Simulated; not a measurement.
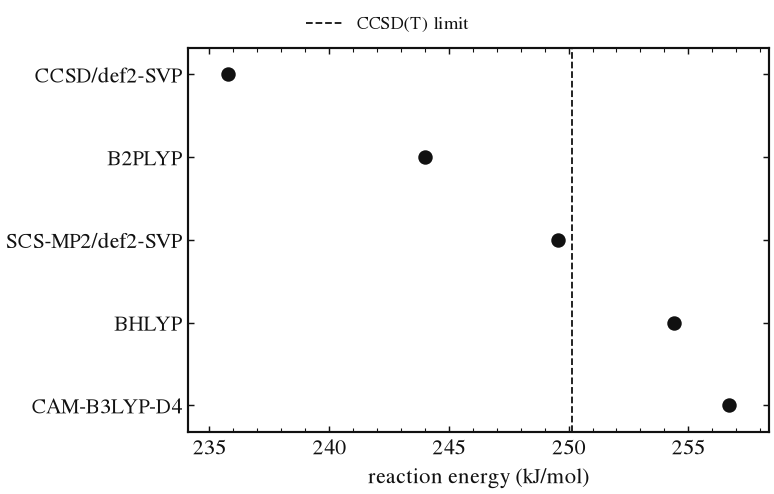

Electronic reaction energy of SiH₂OBrCl (O[SiH](Cl)Br) → SiBrCl (Cl[Si]Br) [singlet] + H₂O (O) (SMILES in brackets) at several levels (functionals in def2-TZVPP unless a basis is named), isolated molecules at PBE0-D4 triple-zeta geometries, minima by their frequencies, no zero-point or thermal terms. The line is frozen-core CCSD(T) at the basis limit (MP2 extrapolated from triple and quadruple zeta, plus CCSD(T) less MP2 in a smaller set). B2PLYP holds a correlation term that converges slowly with the basis, so part of the distance to the limit is basis error. No dispersion term is added to B2PLYP and BHLYP. The distance of CCSD/def2-SVP and SCS-MP2/def2-SVP to the limit includes basis error.

> What range do the values span, the line included?

From 235.8 kJ/mol (CCSD/def2-SVP) to 256.7 kJ/mol (CAM-B3LYP-D4).

> Give the values.

```
           level  kJ/mol  less CCSD(T) limit
   CCSD/def2-SVP   235.8               −14.3
          B2PLYP   244.0                −6.1
SCS-MP2/def2-SVP   249.6                −0.6
           BHLYP   254.4                 4.3
    CAM-B3LYP-D4   256.7                 6.6
   CCSD(T) limit   250.1                 0.0
```

Caveats: no scalar relativity up to krypton; outer-core shells are correlated without core-valence functions, which makes the correlated values less sure.
